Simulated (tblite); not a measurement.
## C₄H₇NSeSi: geometry relaxation

C₄H₇NSeSi, SMILES C[SiH2]c1ncc[se]1, computed with GFN2-xTB geometry optimisation, gas phase (tblite 0.8.0).

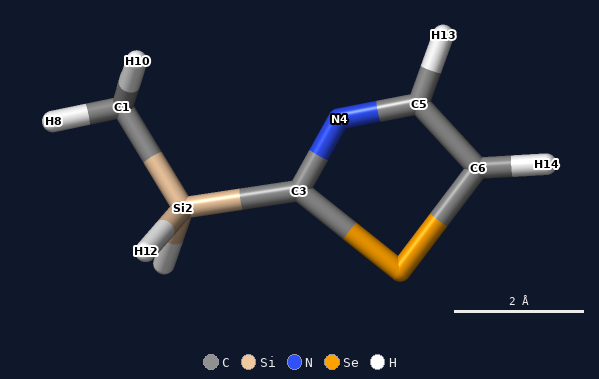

Figure 1. The input geometry (stick view, seen on its broad side; atoms are numbered from 1 in the order of the input). Bond lengths as drawn: C–C 1.37 Å, C–H 1.07 to 1.14 Å, C–N 1.27 to 1.28 Å, C–Se 2.02 Å, C–Si 1.84 to 1.85 Å and H–Si 1.48 to 1.49 Å.

Results in brief:

- outcome: converged
- total energy: −542.1744 eV
- hardware: 1 CPU thread, shared host
- wall time: 0.8 s
- peak memory: 0.88 GiB

Input file:
```
{"job": {"xc": "GFN2-xTB", "basis": "xTB", "kind": "relax"}, "charge": 0, "multiplicity": 1}
C     -2.466100     0.490700     0.090500
Si    -1.366800    -0.971200    -0.213500
C      0.416700    -0.538400    -0.230900
N      0.955900     0.585100     0.068500
C      2.181000     0.933100     0.080400
C      3.171300     0.071100    -0.312100
Se     2.071900    -1.571200    -0.744800
H     -3.501600     0.127800     0.266200
H     -2.526500     1.186700    -0.772800
H     -2.173200     1.012900     1.038600
H     -1.773400    -1.567200    -1.510400
H     -1.708700    -1.977300     0.836100
H      2.490600     1.980900     0.395400
H      4.228200     0.236500    -0.361600
```

The first line tells a small driver script what to run in tblite; the rest is the geometry in Å.

Run as:
```bash
OMP_NUM_THREADS=1 python <driver script> task.json out
```

Output:
```
step      E/eV     max force
  0    -541.05569    5.106
  1    -541.62413    3.336
  2    -541.80843    1.493
  3    -541.91188    1.060
  4    -541.97727    0.693
  5    -542.01597    0.585
  6    -542.04026    0.459
  7    -542.05961    0.434
  8    -542.08476    0.499
  9    -542.10357    0.369
 10    -542.11977    0.371
 11    -542.13558    0.413
 12    -542.14869    0.407
 13    -542.15638    0.231
 14    -542.15988    0.148
 15    -542.16259    0.175
 16    -542.16527    0.165
 17    -542.16730    0.131
 18    -542.16902    0.130
 19    -542.17064    0.109
 20    -542.17193    0.079
 21    -542.17266    0.065
 22    -542.17298    0.039
 23    -542.17298    0.039
 24    -542.17308    0.029
 25    -542.17326    0.025
 26    -542.17330    0.027
 27    -542.17341    0.026
 28    -542.17346    0.018
 29    -542.17350    0.016
 30    -542.17352    0.014
 31    -542.17354    0.016
 32    -542.17355    0.012
 33    -542.17357    0.009
 34    -542.17357    0.010
 35    -542.17358    0.011
 36    -542.17359    0.009
 37    -542.17360    0.011
 38    -542.17361    0.012
 39    -542.17362    0.009
 40    -542.17363    0.012
 41    -542.17364    0.012
 42    -542.17366    0.015
 43    -542.17368    0.020
 44    -542.17371    0.019
 45    -542.17375    0.012
 46    -542.17378    0.016
 47    -542.17381    0.018
 48    -542.17384    0.014
 49    -542.17387    0.015
 50    -542.17390    0.014
 51    -542.17393    0.014
 52    -542.17397    0.017
 53    -542.17401    0.017
 54    -542.17405    0.014
 55    -542.17409    0.014
 56    -542.17413    0.017
 57    -542.17417    0.018
 58    -542.17420    0.015
 59    -542.17423    0.018
 60    -542.17426    0.015
 61    -542.17428    0.011
 62    -542.17429    0.008
 63    -542.17430    0.010
 64    -542.17431    0.009
 65    -542.17432    0.005
 66    -542.17433    0.006
 67    -542.17433    0.007
 68    -542.17434    0.006
 69    -542.17434    0.005
 70    -542.17435    0.006
 71    -542.17435    0.007
 72    -542.17436    0.008
 73    -542.17437    0.007
 74    -542.17437    0.006
 75    -542.17438    0.007
 76    -542.17439    0.009
 77    -542.17440    0.009
 78    -542.17441    0.007
 79    -542.17442    0.004
 80    -542.17442    0.004
```

Trajectory as extended XYZ (Å, eV, eV/Å), 12 frames, from step=0 to step=80:
```
14
Properties=species:S:1:pos:R:3:forces:R:3 step=0 energy=-541.05569
C    -2.4661    0.4907    0.0905   -0.9690   1.0770   0.6440
Si   -1.3668   -0.9712   -0.2135   -0.9970  -1.3820  -0.2180
C     0.4167   -0.5384   -0.2309    4.0620   0.7610  -0.2270
N     0.9559    0.5851    0.0685   -4.9150   1.0190   0.9380
C     2.1810    0.9331    0.0804    3.7980   1.7290   0.1070
C     3.1713    0.0711   -0.3121   -2.5330  -1.6540  -0.2530
Se    2.0719   -1.5712   -0.7448    1.1560  -0.0230  -0.0880
H    -3.5016    0.1278    0.2662    0.6280   0.2180  -0.1580
H    -2.5265    1.1867   -0.7728    0.2150  -0.2880   0.8290
H    -2.1732    1.0129    1.0386   -0.2300  -0.1410  -1.0810
H    -1.7734   -1.5672   -1.5104    0.2690   0.0480   0.1220
H    -1.7087   -1.9773    0.8361    0.3640   0.1880  -0.1960
H     2.4906    1.9809    0.3954   -0.7700  -1.2020  -0.3180
H     4.2282    0.2365   -0.3616   -0.0780  -0.3500  -0.1010
14
Properties=species:S:1:pos:R:3:forces:R:3 step=7 energy=-542.05961
C    -2.4676    0.4823    0.1038    0.0380   0.1220   0.0080
Si   -1.3084   -0.9945   -0.2283   -0.4290  -0.0650   0.0070
C     0.5349   -0.5087   -0.2407    0.1120  -0.0170  -0.0060
N     0.8656    0.6697    0.1200   -0.1490   0.2140   0.0550
C     2.1754    0.9800    0.0893   -0.2860  -0.0650   0.0450
C     3.0288    0.0077   -0.3160   -0.0360  -0.0790  -0.0240
Se    2.1325   -1.5474   -0.7402   -0.4140  -0.0920   0.0010
H    -3.4919    0.1390    0.2616    0.2130  -0.0530  -0.0360
H    -2.4979    1.1928   -0.7179    0.0870  -0.0620  -0.0500
H    -2.1767    1.0436    0.9868    0.0570  -0.0530   0.0310
H    -1.7244   -1.5757   -1.5200    0.2550   0.0100   0.0300
H    -1.6384   -1.9765    0.8266    0.3170   0.0170  -0.0700
H     2.4778    1.9617    0.3882    0.0280   0.2500   0.0710
H     4.0896    0.1256   -0.3835    0.2060  -0.1280  -0.0630
14
Properties=species:S:1:pos:R:3:forces:R:3 step=14 energy=-542.15988
C    -2.4362    0.4991    0.1039    0.0030  -0.1060  -0.0210
Si   -1.3227   -0.9940   -0.2326   -0.0240  -0.1060   0.0020
C     0.4817   -0.4525   -0.2225   -0.0270   0.0840   0.0080
N     0.8197    0.7276    0.1407   -0.0070   0.0590   0.0060
C     2.1384    0.9929    0.1024    0.0160   0.0510   0.0010
C     2.9598   -0.0095   -0.3118    0.0020  -0.0340  -0.0120
Se    1.9891   -1.5292   -0.7232   -0.0420  -0.1140  -0.0390
H    -3.4469    0.1304    0.2523   -0.0650   0.1330   0.0050
H    -2.4461    1.1916   -0.7340    0.0080  -0.0160   0.0790
H    -2.1389    1.0456    0.9954    0.0130  -0.0440  -0.0900
H    -1.6049   -1.5939   -1.5475    0.0100   0.0030   0.0500
H    -1.4785   -2.0061    0.8242    0.0020  -0.0190  -0.0360
H     2.4554    1.9778    0.3935    0.1010   0.0600   0.0230
H     4.0294    0.0197   -0.4111    0.0090   0.0490   0.0240
14
Properties=species:S:1:pos:R:3:forces:R:3 step=21 energy=-542.17266
C    -2.4437    0.4811    0.0997    0.0050   0.0190   0.0100
Si   -1.3307   -1.0114   -0.2288    0.0310  -0.0210  -0.0100
C     0.4632   -0.4181   -0.2174   -0.0540   0.0340   0.0140
N     0.8185    0.7583    0.1422   -0.0240   0.0140   0.0120
C     2.1430    1.0023    0.1016    0.0160   0.0160  -0.0050
C     2.9460   -0.0157   -0.3132   -0.0030   0.0240   0.0090
Se    1.9506   -1.5236   -0.7217    0.0490  -0.0080  -0.0130
H    -3.4725    0.1716    0.2538   -0.0060  -0.0030   0.0020
H    -2.4275    1.1817   -0.7291    0.0090  -0.0070  -0.0370
H    -2.1162    1.0220    0.9814   -0.0040  -0.0030   0.0410
H    -1.5851   -1.6088   -1.5485   -0.0070  -0.0160   0.0280
H    -1.4544   -2.0355    0.8207   -0.0130   0.0080  -0.0350
H     2.4916    1.9795    0.3950   -0.0010  -0.0310  -0.0120
H     4.0165    0.0160   -0.4060    0.0030  -0.0280  -0.0030
14
Properties=species:S:1:pos:R:3:forces:R:3 step=29 energy=-542.17350
C    -2.4421    0.4826    0.1014   -0.0020  -0.0060  -0.0010
Si   -1.3300   -1.0106   -0.2296    0.0020  -0.0130   0.0010
C     0.4612   -0.4130   -0.2167    0.0010   0.0050  -0.0010
N     0.8186    0.7622    0.1433   -0.0060   0.0050  -0.0020
C     2.1438    1.0048    0.1012    0.0000   0.0040   0.0020
C     2.9459   -0.0138   -0.3130    0.0010   0.0010   0.0000
Se    1.9517   -1.5205   -0.7230   -0.0080  -0.0090  -0.0040
H    -3.4712    0.1725    0.2530   -0.0080  -0.0030  -0.0060
H    -2.4233    1.1785   -0.7320    0.0060   0.0110   0.0100
H    -2.1186    1.0208    0.9870    0.0030   0.0050  -0.0060
H    -1.5879   -1.6165   -1.5439   -0.0010  -0.0010   0.0050
H    -1.4591   -2.0381    0.8135   -0.0030  -0.0050   0.0000
H     2.4938    1.9805    0.3939    0.0060   0.0050   0.0000
H     4.0165    0.0103   -0.4056    0.0070   0.0020   0.0010
14
Properties=species:S:1:pos:R:3:forces:R:3 step=36 energy=-542.17359
C    -2.4418    0.4818    0.1015    0.0000   0.0020   0.0000
Si   -1.3301   -1.0119   -0.2287    0.0020  -0.0030   0.0000
C     0.4604   -0.4107   -0.2171    0.0030  -0.0040  -0.0010
N     0.8187    0.7642    0.1427   -0.0030   0.0010  -0.0010
C     2.1443    1.0057    0.1008   -0.0020   0.0010   0.0000
C     2.9458   -0.0136   -0.3130   -0.0010   0.0010   0.0000
Se    1.9504   -1.5196   -0.7237   -0.0060  -0.0030   0.0000
H    -3.4716    0.1723    0.2503   -0.0030   0.0020  -0.0030
H    -2.4202    1.1805   -0.7295    0.0030   0.0020  -0.0040
H    -2.1192    1.0203    0.9871   -0.0010  -0.0050   0.0080
H    -1.5888   -1.6191   -1.5421    0.0010   0.0010   0.0010
H    -1.4610   -2.0412    0.8129    0.0030   0.0020   0.0010
H     2.4956    1.9812    0.3933    0.0020   0.0010   0.0000
H     4.0166    0.0096   -0.4048    0.0020   0.0010   0.0000
14
Properties=species:S:1:pos:R:3:forces:R:3 step=43 energy=-542.17368
C    -2.4411    0.4814    0.1015   -0.0040   0.0030   0.0030
Si   -1.3301   -1.0129   -0.2273   -0.0070  -0.0010  -0.0020
C     0.4591   -0.4093   -0.2175    0.0070   0.0000  -0.0020
N     0.8174    0.7662    0.1407    0.0060   0.0000   0.0040
C     2.1434    1.0067    0.0992    0.0050  -0.0040  -0.0040
C     2.9443   -0.0135   -0.3139   -0.0010  -0.0020   0.0020
Se    1.9474   -1.5198   -0.7240    0.0110   0.0150   0.0070
H    -3.4732    0.1758    0.2413   -0.0030  -0.0060  -0.0030
H    -2.4111    1.1840   -0.7261    0.0070   0.0040   0.0040
H    -2.1228    1.0126    0.9931   -0.0020   0.0050   0.0020
H    -1.5881   -1.6213   -1.5398   -0.0010  -0.0020  -0.0060
H    -1.4590   -2.0419    0.8145    0.0020   0.0010   0.0040
H     2.4976    1.9817    0.3914   -0.0120  -0.0080  -0.0040
H     4.0155    0.0099   -0.4036   -0.0080  -0.0050  -0.0040
14
Properties=species:S:1:pos:R:3:forces:R:3 step=50 energy=-542.17390
C    -2.4403    0.4811    0.1033    0.0070  -0.0040  -0.0030
Si   -1.3311   -1.0151   -0.2261    0.0000   0.0050   0.0040
C     0.4570   -0.4077   -0.2192    0.0020  -0.0070   0.0020
N     0.8154    0.7681    0.1377    0.0050  -0.0060  -0.0080
C     2.1414    1.0081    0.0953    0.0050  -0.0010   0.0040
C     2.9424   -0.0132   -0.3146   -0.0010  -0.0020  -0.0020
Se    1.9454   -1.5192   -0.7222    0.0030  -0.0030   0.0000
H    -3.4777    0.1811    0.2165    0.0120   0.0040  -0.0050
H    -2.3846    1.1953   -0.7132   -0.0080   0.0010   0.0080
H    -2.1362    0.9974    1.0090   -0.0090  -0.0050  -0.0050
H    -1.5874   -1.6273   -1.5381   -0.0040   0.0050   0.0100
H    -1.4528   -2.0401    0.8209   -0.0060   0.0010  -0.0050
H     2.4942    1.9837    0.3854   -0.0010   0.0040   0.0000
H     4.0135    0.0072   -0.4050   -0.0040   0.0070   0.0000
14
Properties=species:S:1:pos:R:3:forces:R:3 step=58 energy=-542.17420
C    -2.4369    0.4823    0.1043    0.0000  -0.0050   0.0020
Si   -1.3294   -1.0158   -0.2210   -0.0150   0.0000  -0.0020
C     0.4589   -0.4116   -0.2208   -0.0110  -0.0060   0.0050
N     0.8141    0.7669    0.1306    0.0010  -0.0080  -0.0010
C     2.1392    1.0093    0.0884    0.0030   0.0030  -0.0010
C     2.9419   -0.0126   -0.3167    0.0080   0.0050  -0.0040
Se    1.9490   -1.5225   -0.7180   -0.0010  -0.0010   0.0020
H    -3.4792    0.1865    0.1714   -0.0040   0.0000   0.0010
H    -2.3488    1.2189   -0.6888    0.0050  -0.0060  -0.0010
H    -2.1646    0.9717    1.0344   -0.0030   0.0010   0.0030
H    -1.5929   -1.6327   -1.5287   -0.0010   0.0020  -0.0030
H    -1.4523   -2.0383    0.8284   -0.0050   0.0040  -0.0020
H     2.4879    1.9873    0.3748    0.0130   0.0060  -0.0010
H     4.0124    0.0101   -0.4087    0.0110   0.0060   0.0020
14
Properties=species:S:1:pos:R:3:forces:R:3 step=65 energy=-542.17432
C    -2.4372    0.4821    0.1056    0.0020  -0.0040   0.0000
Si   -1.3306   -1.0165   -0.2197    0.0050   0.0010   0.0010
C     0.4594   -0.4140   -0.2191   -0.0020   0.0010   0.0000
N     0.8145    0.7655    0.1286   -0.0020  -0.0010   0.0050
C     2.1395    1.0097    0.0853   -0.0030   0.0020  -0.0030
C     2.9434   -0.0115   -0.3190    0.0020   0.0010   0.0030
Se    1.9517   -1.5238   -0.7155   -0.0020  -0.0030   0.0010
H    -3.4812    0.1890    0.1556   -0.0030   0.0020   0.0000
H    -2.3347    1.2249   -0.6798    0.0000   0.0000  -0.0010
H    -2.1765    0.9622    1.0438   -0.0010   0.0000   0.0010
H    -1.5959   -1.6334   -1.5271    0.0030   0.0040  -0.0010
H    -1.4558   -2.0371    0.8309   -0.0030  -0.0020  -0.0010
H     2.4886    1.9884    0.3694    0.0020   0.0030  -0.0020
H     4.0142    0.0139   -0.4094    0.0040  -0.0020  -0.0030
14
Properties=species:S:1:pos:R:3:forces:R:3 step=72 energy=-542.17436
C    -2.4379    0.4812    0.1061   -0.0010   0.0040   0.0010
Si   -1.3303   -1.0167   -0.2185    0.0020   0.0040   0.0000
C     0.4600   -0.4145   -0.2173   -0.0010   0.0010   0.0080
N     0.8153    0.7653    0.1298   -0.0030   0.0050  -0.0030
C     2.1401    1.0103    0.0842   -0.0020  -0.0020   0.0030
C     2.9441   -0.0115   -0.3185    0.0000   0.0010  -0.0050
Se    1.9523   -1.5243   -0.7131   -0.0020  -0.0050   0.0010
H    -3.4826    0.1896    0.1531    0.0030  -0.0020   0.0000
H    -2.3328    1.2247   -0.6785    0.0000   0.0010   0.0020
H    -2.1792    0.9601    1.0455   -0.0010   0.0010  -0.0010
H    -1.5940   -1.6299   -1.5278    0.0020  -0.0020  -0.0050
H    -1.4595   -2.0383    0.8303    0.0010  -0.0030   0.0000
H     2.4892    1.9898    0.3660    0.0000  -0.0010  -0.0010
H     4.0147    0.0138   -0.4117    0.0020   0.0000   0.0000
14
Properties=species:S:1:pos:R:3:forces:R:3 step=80 energy=-542.17442
C    -2.4382    0.4809    0.1072   -0.0030   0.0020   0.0010
Si   -1.3299   -1.0165   -0.2168   -0.0010   0.0030  -0.0010
C     0.4602   -0.4150   -0.2097    0.0000   0.0000  -0.0020
N     0.8159    0.7665    0.1309    0.0000   0.0000   0.0000
C     2.1406    1.0111    0.0812    0.0000   0.0010   0.0010
C     2.9438   -0.0117   -0.3207   -0.0010   0.0000   0.0030
Se    1.9511   -1.5266   -0.7057    0.0020  -0.0030   0.0010
H    -3.4831    0.1889    0.1453    0.0010   0.0010   0.0000
H    -2.3273    1.2278   -0.6734   -0.0010  -0.0010   0.0020
H    -2.1866    0.9559    1.0506    0.0000  -0.0010  -0.0010
H    -1.5878   -1.6249   -1.5298   -0.0010  -0.0020  -0.0010
H    -1.4636   -2.0418    0.8279    0.0020  -0.0010  -0.0010
H     2.4899    1.9917    0.3587    0.0030   0.0010  -0.0020
H     4.0143    0.0132   -0.4158   -0.0010   0.0010  -0.0010
```

Hardware used: one thread of Arm Neoverse N1. The machine was shared with other jobs.
